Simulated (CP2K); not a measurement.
**C2H7B (BH2Et) at PM3**

Aim: the vertical electron affinity of C2H7B (BH2Et) at PM3, from 2 runs. 

The results are computed with CP2K 2026.2.

3 further runs of the same task are left out: 1 that didn't finish, 2 set aside as unsound or not needed.

**1. The molecule**

C2H7B: 10 atoms, total charge 0, spin state singlet. As SMILES, `[H]B([H])CC`. The coordinates come from a GFN2-xTB relaxation.

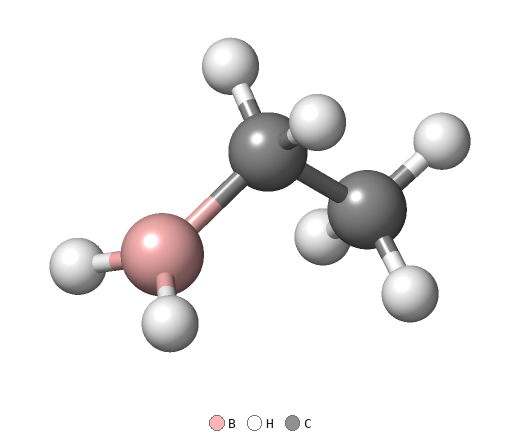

The structure, seen from a chosen angle (boron pink, hydrogen white, carbon grey).

**2. Energy and forces at PM3**

calc.inp

```
&GLOBAL
  PROJECT_NAME calc
  RUN_TYPE ENERGY_FORCE
  PRINT_LEVEL MEDIUM
&END

&FORCE_EVAL
  METHOD QS
  &DFT
    &QS
      METHOD PM3
      EPS_DEFAULT 1.0E-10
      &SE
        &COULOMB
          CUTOFF [angstrom] 50
          RC_RANGE [angstrom] 0
        &END
        &EXCHANGE
          CUTOFF [angstrom] 50
          RC_RANGE [angstrom] 0
        &END
      &END
    &END
    &POISSON
      PERIODIC NONE
      POISSON_SOLVER ANALYTIC
    &END
    &SCF
      SCF_GUESS ATOMIC
      EPS_SCF 1.0E-07
      MAX_SCF 50
      &OT
        MINIMIZER DIIS
        PRECONDITIONER FULL_ALL
      &END
      &OUTER_SCF
        EPS_SCF 1.0E-07
        MAX_SCF 5
      &END
    &END
    &PRINT
      &MOMENTS
        PERIODIC F
        REFERENCE COM
        MAX_MOMENT 1
      &END
      &MO_CUBES
        NLUMO 3
        NHOMO -1
        WRITE_CUBE F
      &END
      &HIRSHFELD OFF
      &END
    &END
  &END
  &SUBSYS
    &CELL
      ABC 11 11.8 10.6
      PERIODIC NONE
    &END
    &COORD
      B      0.618890     1.165580     0.551600
      H      1.788030     1.159240     0.515370
      H      0.047570     2.183780     0.484540
      C     -0.174350    -0.193390     0.610760
      C     -0.334140    -0.718690    -0.829460
      H     -1.172780    -0.090260     1.039920
      H      0.349070    -0.960890     1.184490
      H     -0.877930    -1.661160    -0.831080
      H     -0.883130    -0.003590    -1.438210
      H      0.638770    -0.880620    -1.287920
    &END
    &TOPOLOGY
      &CENTER_COORDINATES
      &END
    &END
  &END
  &PRINT
    &FORCES ON
    &END
  &END
&END
```

On the command line:

```console
$ OMP_NUM_THREADS=1 cp2k.psmp calc.inp > calc.out
```

The log of the run:

```text
CP2K| version string:                                       CP2K version 2026.2
[...]
 GLOBAL| Method name                                                        CP2K
[...]
 GLOBAL| Run type                                                   ENERGY_FORCE
[...]
                             - Atoms:                                         10
[...]
                             - Spherical basis functions:                     19
[...]
 Number of electrons:                                                         18
[...]
     1 OT DIIS     0.15E+00    0.0     0.32430350       -11.1001197307 -1.11E+01
[...]
     8 OT DIIS     0.15E+00    0.0     0.00000009       -14.7960666537 -1.04E-12
  *** SCF run converged in     8 steps ***
  Core-core repulsion energy [eV]:                            896.70550860942160
  Core Hamiltonian energy [eV]:                              -575.11904911010492
  Two-electron integral energy [eV]:                        -1448.41581755956940
  Electronic energy [eV]:                                   -1299.32695788988963
  Total energy [eV]:                                         -402.62144928046797
  Atomic reference energy [eV]:                               402.60389951224107
  Heat of formation [kcal/mol]:                                -0.40470730169977
[...]
 SE_DIPOLE| Moment [Debye]          0.10061016       0.19474529      -0.02838541
 SE_DIPOLE| Derivative [a.u.]       0.00000000       0.00000000       0.00000000
 *** WARNING in qs_scf_post_se.F:140 :: Printing of MO cube files not ***
 *** implemented for Semi-Empirical method.                           ***
 ENERGY| Total FORCE_EVAL ( QS ) energy [hartree]            -14.796066653680004
 FORCES| Atomic forces [hartree/bohr]
 FORCES|   Atom     x               y               z               |f|
 FORCES|      1 -9.69176970E-03 -1.67419508E-02 -1.85195539E-04   1.93457389E-02
 FORCES|      2  8.12928792E-03  1.60767020E-03  6.06622174E-04   8.30890583E-03
 FORCES|      3 -2.75534344E-03  7.78073663E-03  4.62772643E-04   8.26716024E-03
 FORCES|      4 -3.47142189E-04 -6.29082238E-03 -2.89904080E-02   2.96671318E-02
 FORCES|      5  4.19967576E-03  1.23279606E-02  2.51534088E-02   2.83250749E-02
 FORCES|      6 -2.94389591E-03  4.44620416E-03  5.77299771E-03   7.85892849E-03
 FORCES|      7  4.29632975E-03  2.89130607E-04  6.74123348E-03   7.99914212E-03
 FORCES|      8 -2.71871519E-03 -5.04984522E-03 -1.62003131E-03   5.95960154E-03
 FORCES|      9 -3.23822105E-03  3.19518716E-03 -4.37203571E-03   6.30951605E-03
 FORCES|     10  5.06979405E-03 -1.56427101E-03 -3.56936433E-03   6.39453808E-03
 FORCES| Sum     1.94289029E-16 -2.49800181E-16  5.20417043E-16
 FORCES| Total atomic force                                       6.09083127E-16
[...]
```

Run time: 0.54 s. Hardware: 1 thread of Arm Neoverse V2, shared host.

**3. The doublet anion, same level**

run.inp

```
&GLOBAL
 PROJECT_NAME run
 RUN_TYPE ENERGY_FORCE
 PRINT_LEVEL MEDIUM
&END

&FORCE_EVAL
 METHOD QS
 &DFT
  CHARGE -1
  MULTIPLICITY 2
  UKS T
  &QS
   METHOD PM3
   EPS_DEFAULT 1.0E-10
   &SE
    &COULOMB
     CUTOFF [angstrom] 50
     RC_RANGE [angstrom] 0
    &END
    &EXCHANGE
     CUTOFF [angstrom] 50
     RC_RANGE [angstrom] 0
    &END
   &END
  &END
  &POISSON
   PERIODIC NONE
   POISSON_SOLVER ANALYTIC
  &END
  &SCF
   SCF_GUESS ATOMIC
   EPS_SCF 1.0E-07
   MAX_SCF 80
   ADDED_MOS 2
   &DIAGONALIZATION
    ALGORITHM STANDARD
   &END
   &MIXING
    METHOD DIRECT_P_MIXING
    ALPHA 0.4
   &END
  &END
  &PRINT
   &MOMENTS
    PERIODIC F
    REFERENCE COM
    MAX_MOMENT 1
   &END
   &MO ON
    ENERGIES T
    OCCUPATION_NUMBERS T
    NDIGITS 6
    &EACH
     QS_SCF 0
    &END
    ADD_LAST NUMERIC
   &END
   &HIRSHFELD OFF
   &END
  &END
 &END
 &SUBSYS
  # vacuum box
  &CELL
   ABC 11 11.8 10.6
   PERIODIC NONE
  &END
  &COORD
   B      0.618890     1.165580     0.551600
   H      1.788030     1.159240     0.515370
   H      0.047570     2.183780     0.484540
   C     -0.174350    -0.193390     0.610760
   C     -0.334140    -0.718690    -0.829460
   H     -1.172780    -0.090260     1.039920
   H      0.349070    -0.960890     1.184490
   H     -0.877930    -1.661160    -0.831080
   H     -0.883130    -0.003590    -1.438210
   H      0.638770    -0.880620    -1.287920
  &END
  &TOPOLOGY
   &CENTER_COORDINATES
   &END
  &END
 &END
 # extra output
 &PRINT
  &FORCES ON
  &END
 &END
&END
```

On the command line:

```console
$ OMP_NUM_THREADS=1 cp2k.psmp run.inp > run.out
```

The log of the run:

```text
CP2K| version string:                                       CP2K version 2026.2
[...]
 GLOBAL| Method name                                                        CP2K
[...]
 GLOBAL| Run type                                                   ENERGY_FORCE
[...]
                             - Atoms:                                         10
[...]
                             - Spherical basis functions:                     19
[...]
 Number of electrons:                                                         10
[...]
     1 P_Mix/Diag. 0.40E+00    0.0     0.55018636        -9.6637182159 -9.66E+00
[...]
    35 DIIS/Diag.  0.67E-07    0.0     0.00000004       -14.7732066338 -1.49E-13
  *** SCF run converged in    35 steps ***
  Core-core repulsion energy [eV]:                            896.70550860942160
  Core Hamiltonian energy [eV]:                              -593.15265213982059
  Two-electron integral energy [eV]:                        -1411.10450594612394
  Electronic energy [eV]:                                   -1298.70490511288267
  Total energy [eV]:                                         -401.99939650346096
  Atomic reference energy [eV]:                               402.60389951224107
  Heat of formation [kcal/mol]:                                13.94017165297761
[...]
 SE_DIPOLE| Moment [Debye]          2.49246003       4.66129750       2.00773149
 SE_DIPOLE| Derivative [a.u.]       0.00000000       0.00000000       0.00000000
 ENERGY| Total FORCE_EVAL ( QS ) energy [hartree]            -14.773206633759798
 FORCES| Atomic forces [hartree/bohr]
 FORCES|   Atom     x               y               z               |f|
 FORCES|      1 -1.47584091E-02 -2.50267892E-02  3.08820724E-03   2.92179370E-02
 FORCES|      2  1.26880370E-02  2.72352091E-03 -2.47343967E-04   1.29794079E-02
 FORCES|      3 -3.95736834E-03  1.23097323E-02 -5.29096830E-04   1.29410285E-02
 FORCES|      4  3.63446594E-03  6.27209432E-04 -2.93462911E-02   2.95771455E-02
 FORCES|      5  3.37732676E-03  1.10550355E-02  2.60591334E-02   2.85078687E-02
 FORCES|      6 -3.90772989E-03  4.33470083E-03  5.59307189E-03   8.08346691E-03
 FORCES|      7  4.69619163E-03 -7.71682787E-04  6.68900788E-03   8.20929574E-03
 FORCES|      8 -3.79057994E-03 -7.27574692E-03 -3.68486451E-03   8.99350966E-03
 FORCES|      9 -2.62914616E-03  3.08986407E-03 -4.17207846E-03   5.81944225E-03
 FORCES|     10  4.64721203E-03 -1.06584410E-03 -3.44974553E-03   5.88501041E-03
 FORCES| Sum     3.33066907E-16  4.09394740E-16  3.26128013E-16
 FORCES| Total atomic force                                       6.20400757E-16
[...]
```

Run time: 0.26 s. Hardware: 1 thread of Arm Neoverse V2, shared host.

**4. Outcome**

Level: PM3.

```
                                                quantity          value
                             singlet C2H7B: total energy   -14.79607 Eh
                            singlet C2H7B: dipole moment         0.22 D
singlet C2H7B: heat of formation at this unrelaxed shape  -0.4 kcal/mol
                 singlet C2H7B: largest force on an atom     1.526 eV/Å
                             doublet anion: total energy   -14.77321 Eh
       doublet anion: HOMO energy (highest over α and β)        0.32 eV
        doublet anion: LUMO energy (lowest over α and β)        5.51 eV
doublet anion: heat of formation at this unrelaxed shape  13.9 kcal/mol
                 doublet anion: largest force on an atom     1.521 eV/Å
       vertical electron affinity (to the doublet anion)      -0.622 eV
```

**Reading.** The anion lies 0.62 eV (14.3 kcal/mol) above the neutral: the electron isn't bound at this level. The largest force (singlet C2H7B) is 1.53 eV/Å: the shape isn't a stationary point for this species at this level. The HOMO (doublet anion) lies at positive energy, 0.32 eV: the electron is unbound at this level or held by a compact basis; values depend on the basis.
